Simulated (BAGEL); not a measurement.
# CH6BNSi (SMILES [BH3-][N+]#C[SiH3]) at 4 levels

Wanted: a comparison of 4 runs (B3LYP/6-31G*, B3LYP/def2-SVP, PBE0/def2-SVP, RI-MP2/def2-SVP) of CH6BNSi. 

The results are computed with BAGEL 1.2.2.

8 further runs of the same task are left out: 6 that didn't finish, 2 set aside as unsound or not needed. Runs told in other sessions of the task aren't counted.

**1. Starting point**

CH6BNSi: 10 atoms, total charge 0, spin state singlet. SMILES: `[BH3-][N+]#C[SiH3]`. Geometry: relaxed at GFN2-xTB.

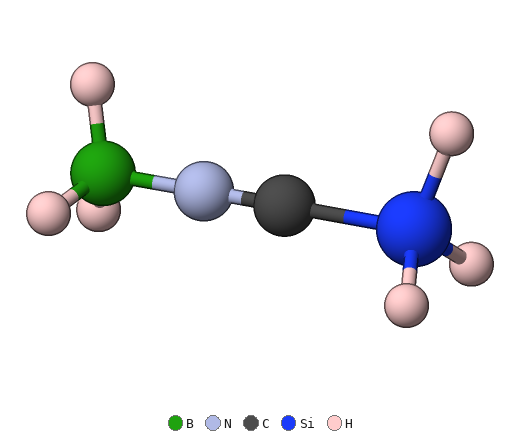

Viewed from a chosen angle; boron green, nitrogen light blue, carbon dark grey, silicon blue, hydrogen pink.

**2. The energy at B3LYP/6-31G(d) (density fitting with qzvpp-jkfit, spherical functions) (run 1)**

The input, input.json:

```json
{ "bagel": [

{
  "title": "molecule",
  "basis": "6-31gs.json",
  "df_basis": "qzvpp-jkfit",
  "angstrom": true,
  "geometry": [
    { "atom": "B", "xyz": [   -0.706310,    1.669180,   -1.268240 ] },
    { "atom": "N", "xyz": [   -0.241880,    0.581220,   -0.439790 ] },
    { "atom": "C", "xyz": [    0.128380,   -0.290100,    0.222490 ] },
    { "atom": "Si", "xyz": [    0.715910,   -1.692480,    1.285710 ] },
    { "atom": "H", "xyz": [    0.236330,    2.028090,   -1.905970 ] },
    { "atom": "H", "xyz": [   -1.100640,    2.511410,   -0.520430 ] },
    { "atom": "H", "xyz": [   -1.576150,    1.218480,   -1.949770 ] },
    { "atom": "H", "xyz": [    0.126240,   -2.910660,    0.733800 ] },
    { "atom": "H", "xyz": [    0.243040,   -1.415840,    2.640720 ] },
    { "atom": "H", "xyz": [    2.175080,   -1.699290,    1.201500 ] }
  ]
},
{ "title": "ks", "xc_func": "b3lyp", "charge": 0 },
{ "title": "print", "file": "orbitals.molden", "orbitals": true }

]}
```

The basis set 6-31G* is read from a file made from the Basis Set Exchange's data (not shown).

Started as:

```console
$ BAGEL_NUM_THREADS=1 BAGEL input.json > input.out
```

Standard output:

```text
* using 1 threads per process

  ===============================================================
  ===============================================================

  *** Geometry ***

  { "atom" : "B", "xyz" : [     -1.334732,      3.154293,     -2.396626 ] },
  { "atom" : "N", "xyz" : [     -0.457087,      1.098347,     -0.831083 ] },
  { "atom" : "C", "xyz" : [      0.242603,     -0.548210,      0.420445 ] },
  { "atom" : "Si", "xyz" : [      1.352874,     -3.198324,      2.429640 ] },
  { "atom" : "H", "xyz" : [      0.446599,      3.832535,     -3.601761 ] },
  { "atom" : "H", "xyz" : [     -2.079908,      4.745877,     -0.983470 ] },
  { "atom" : "H", "xyz" : [     -2.978492,      2.302593,     -3.684531 ] },
  { "atom" : "H", "xyz" : [      0.238559,     -5.500350,      1.386681 ] },
  { "atom" : "H", "xyz" : [      0.459279,     -2.675550,      4.990238 ] },
  { "atom" : "H", "xyz" : [      4.110306,     -3.211193,      2.270506 ] },

  Number of auxiliary basis functions:      463

  Since a DF basis is specified, we compute 2- and 3-index integrals:
    o Being stored without compression. Storage requirement is 0.019 GB

  Number of basis functions:       72
  Number of electrons      :       38

    * METHOD: MOLECULE                             0.21

  *** Kohn-Sham DFT ***

    * Removing 16896 points whose weight is below 1.00e-10
    * Grid points: 132164

  === Nuclear Repulsion ===
   132.7748980707

       - DIIS with orbital gradients will be used.

  === KS iteration (b3lyp / 6-31gs.json) ===
      0       -375.53083330          0.14015987           0.38
      1       -363.04631793          0.14509586           0.36
      2       -358.75630907          0.24543546           0.36
      3       -397.42883683          0.10938323           0.36
      4       -406.70396382          0.08741298           0.36
      5       -409.74310102          0.05682248           0.36
[... 13 lines of this table left out ...]
     19       -410.77950870          0.00000003           0.36
     20       -410.77950870          0.00000001           0.36
    * SCF iteration converged.

    * Permanent dipole moment:
           (   -0.791170,     1.866924,    -1.418819) a.u.

    * METHOD: KS                                   8.10

    * METHOD: PRINT                                0.01

  ===============================================================
```

Wall time 8.7 s (1 thread of Arm Neoverse V2, shared host); peak memory 0.44 GiB.

**3. A single-point energy at B3LYP/def2-SVP (density fitting with qzvpp-jkfit) (run 2)**

The input, input.json:

```json
{ "bagel" : [

{
  "title" : "molecule",
  "basis" : "svp",
  "df_basis" : "qzvpp-jkfit",
  "angstrom" : true,
  "geometry" : [
    { "atom" : "B", "xyz" : [      -0.706310,       1.669180,      -1.268240 ] },
    { "atom" : "N", "xyz" : [      -0.241880,       0.581220,      -0.439790 ] },
    { "atom" : "C", "xyz" : [       0.128380,      -0.290100,       0.222490 ] },
    { "atom" : "Si", "xyz" : [       0.715910,      -1.692480,       1.285710 ] },
    { "atom" : "H", "xyz" : [       0.236330,       2.028090,      -1.905970 ] },
    { "atom" : "H", "xyz" : [      -1.100640,       2.511410,      -0.520430 ] },
    { "atom" : "H", "xyz" : [      -1.576150,       1.218480,      -1.949770 ] },
    { "atom" : "H", "xyz" : [       0.126240,      -2.910660,       0.733800 ] },
    { "atom" : "H", "xyz" : [       0.243040,      -1.415840,       2.640720 ] },
    { "atom" : "H", "xyz" : [       2.175080,      -1.699290,       1.201500 ] }
  ]
},

{ "title" : "ks", "xc_func" : "b3lyp" },

{ "title" : "print", "file" : "orbitals.molden", "orbitals" : true }

]}
```

Started as:

```console
$ BAGEL_NUM_THREADS=1 BAGEL input.json > input.out
```

Standard output:

```text
* using 1 threads per process

  ===============================================================
  ===============================================================

  *** Geometry ***

  { "atom" : "B", "xyz" : [     -1.334732,      3.154293,     -2.396626 ] },
  { "atom" : "N", "xyz" : [     -0.457087,      1.098347,     -0.831083 ] },
  { "atom" : "C", "xyz" : [      0.242603,     -0.548210,      0.420445 ] },
  { "atom" : "Si", "xyz" : [      1.352874,     -3.198324,      2.429640 ] },
  { "atom" : "H", "xyz" : [      0.446599,      3.832535,     -3.601761 ] },
  { "atom" : "H", "xyz" : [     -2.079908,      4.745877,     -0.983470 ] },
  { "atom" : "H", "xyz" : [     -2.978492,      2.302593,     -3.684531 ] },
  { "atom" : "H", "xyz" : [      0.238559,     -5.500350,      1.386681 ] },
  { "atom" : "H", "xyz" : [      0.459279,     -2.675550,      4.990238 ] },
  { "atom" : "H", "xyz" : [      4.110306,     -3.211193,      2.270506 ] },

  Number of auxiliary basis functions:      463

  Since a DF basis is specified, we compute 2- and 3-index integrals:
    o Being stored without compression. Storage requirement is 0.030 GB

  Number of basis functions:       90
  Number of electrons      :       38

    * METHOD: MOLECULE                             0.22

  *** Kohn-Sham DFT ***

    * Removing 16896 points whose weight is below 1.00e-10
    * Grid points: 132164

  === Nuclear Repulsion ===
   132.7748980707

       - DIIS with orbital gradients will be used.

  === KS iteration (b3lyp / svp) ===
      0       -376.02294320          0.10883424           0.47
      1       -363.72537946          0.13540087           0.45
      2       -381.34213346          0.15438120           0.45
      3       -399.56753146          0.07194348           0.44
      4       -399.60182373          0.07430477           0.44
      5       -408.84573013          0.05843984           0.44
      6       -410.24181590          0.02519881           0.45
      7       -410.59027626          0.00777240           0.44
      8       -410.61595009          0.00245421           0.44
      9       -410.61855668          0.00131953           0.44
     10       -410.61941249          0.00015197           0.44
     11       -410.61942514          0.00002029           0.44
     12       -410.61942543          0.00000554           0.46
     13       -410.61942545          0.00000156           0.46
     14       -410.61942545          0.00000093           0.46
     15       -410.61942545          0.00000012           0.45
     16       -410.61942545          0.00000002           0.45
     17       -410.61942545          0.00000001           0.46
    * SCF iteration converged.

    * Permanent dipole moment:
           (   -0.784520,     1.851566,    -1.407115) a.u.

    * METHOD: KS                                   8.74

    * METHOD: PRINT                                0.01

  ===============================================================
```

Run time: 9.3 s. Hardware: 1 thread of Arm Neoverse V2, shared host; peak memory 0.53 GiB.

Run 3 isn't shown in full; the table further down has it.

**4. A single-point energy at RI-MP2/def2-SVP (density fitting with qzvpp-jkfit) (run 4)**

The input, calc.json:

```json
{ "bagel" : [

{
  "title" : "molecule",
  "basis" : "svp",
  "df_basis" : "qzvpp-jkfit",
  "angstrom" : "true",
  "geometry" : [
    { "atom" : "B", "xyz" : [      -0.706310,       1.669180,      -1.268240 ] },
    { "atom" : "N", "xyz" : [      -0.241880,       0.581220,      -0.439790 ] },
    { "atom" : "C", "xyz" : [       0.128380,      -0.290100,       0.222490 ] },
    { "atom" : "Si", "xyz" : [       0.715910,      -1.692480,       1.285710 ] },
    { "atom" : "H", "xyz" : [       0.236330,       2.028090,      -1.905970 ] },
    { "atom" : "H", "xyz" : [      -1.100640,       2.511410,      -0.520430 ] },
    { "atom" : "H", "xyz" : [      -1.576150,       1.218480,      -1.949770 ] },
    { "atom" : "H", "xyz" : [       0.126240,      -2.910660,       0.733800 ] },
    { "atom" : "H", "xyz" : [       0.243040,      -1.415840,       2.640720 ] },
    { "atom" : "H", "xyz" : [       2.175080,      -1.699290,       1.201500 ] }
  ]
},

{ "title" : "hf" },

{ "title" : "mp2", "ncore" : 8 }

]}
```

Started as:

```console
$ BAGEL_NUM_THREADS=1 BAGEL calc.json > calc.out
```

Standard output:

```text
* using 1 threads per process

  ===============================================================
  ===============================================================

  *** Geometry ***

  { "atom" : "B", "xyz" : [     -1.334732,      3.154293,     -2.396626 ] },
  { "atom" : "N", "xyz" : [     -0.457087,      1.098347,     -0.831083 ] },
  { "atom" : "C", "xyz" : [      0.242603,     -0.548210,      0.420445 ] },
  { "atom" : "Si", "xyz" : [      1.352874,     -3.198324,      2.429640 ] },
  { "atom" : "H", "xyz" : [      0.446599,      3.832535,     -3.601761 ] },
  { "atom" : "H", "xyz" : [     -2.079908,      4.745877,     -0.983470 ] },
  { "atom" : "H", "xyz" : [     -2.978492,      2.302593,     -3.684531 ] },
  { "atom" : "H", "xyz" : [      0.238559,     -5.500350,      1.386681 ] },
  { "atom" : "H", "xyz" : [      0.459279,     -2.675550,      4.990238 ] },
  { "atom" : "H", "xyz" : [      4.110306,     -3.211193,      2.270506 ] },

  Number of auxiliary basis functions:      463

  Since a DF basis is specified, we compute 2- and 3-index integrals:
    o Being stored without compression. Storage requirement is 0.030 GB

  Number of basis functions:       90
  Number of electrons      :       38

    * METHOD: MOLECULE                             0.22

  *** RHF ***

  === Nuclear Repulsion ===
   132.7748980707

      * DIIS with orbital gradients will be used.

  === RHF iteration (svp) ===
      0       -408.98848362          0.01847419           0.07
      1       -409.08018421          0.01642037           0.07
      2       -409.19643050          0.00208362           0.07
      3       -409.19975168          0.00043029           0.07
      4       -409.19991271          0.00008375           0.07
      5       -409.19992057          0.00001827           0.07
      6       -409.19992087          0.00000248           0.07
      7       -409.19992088          0.00000069           0.07
      8       -409.19992088          0.00000012           0.07
      9       -409.19992088          0.00000004           0.07
     10       -409.19992088          0.00000001           0.07
     11       -409.19992088          0.00000001           0.07
    * SCF iteration converged.

    * Permanent dipole moment:
           (   -0.957628,     2.258106,    -1.716342) a.u.

    * METHOD: HF                                   1.03

  *** RHF ***

  === Nuclear Repulsion ===
   132.7748980707

      * DIIS with orbital gradients will be used.

  === RHF iteration (svp) ===
      0       -409.19992088          0.00000000           0.07
    * SCF iteration converged.

    * Permanent dipole moment:
           (   -0.957628,     2.258106,    -1.716342) a.u.

  === DF-MP2 calculation ===

    * freezing 8 orbitals
    * 3-index integral transformation done
    * assembly done

      MP2 correlation energy:   -0.4987426742      0.05

      MP2 total energy:       -409.6986635496

    * METHOD: MP2                                  0.20

  ===============================================================
```

It took 1.6 s on 1 thread of Arm Neoverse V2, shared host; peak memory 0.12 GiB.

**5. All runs side by side**

```csv
run,level,frozen core orbitals,energy (Eh),dipole moment (D),HOMO energy (eV),LUMO energy (eV),wall time
1,"B3LYP/6-31G* (density fitting with qzvpp-jkfit, spherical functions)",–,-410.779509,6.29,-7.48,-1.35,8.7 s
2,B3LYP/def2-SVP (density fitting with qzvpp-jkfit),–,-410.619425,6.24,-7.61,-1.55,9.3 s
3,PBE0/def2-SVP (density fitting with qzvpp-jkfit),–,-410.310243,6.25,-7.84,-1.39,8.4 s
4,RI-MP2/def2-SVP (density fitting with qzvpp-jkfit),8,-409.698664,–,–,–,1.6 s
```

**6. Results**

| quantity | value |
| --- | --- |
| run 4: total energy | -409.69866 Eh |
| run 4: correlation energy (8 core orbitals frozen) | -498.7 mEh |

**Reading.** Over runs 1, 2, 3 the dipole moment (its size) runs from 6.24 D (B3LYP/def2-SVP) to 6.29 D (B3LYP/6-31G*). Over runs 1, 2, 3 the HOMO–LUMO gap runs from 6.06 eV (B3LYP/def2-SVP) to 6.46 eV (PBE0/def2-SVP). Totals of different functionals can't be ranked against each other. All runs together took 28 s, the longest 9.3 s.
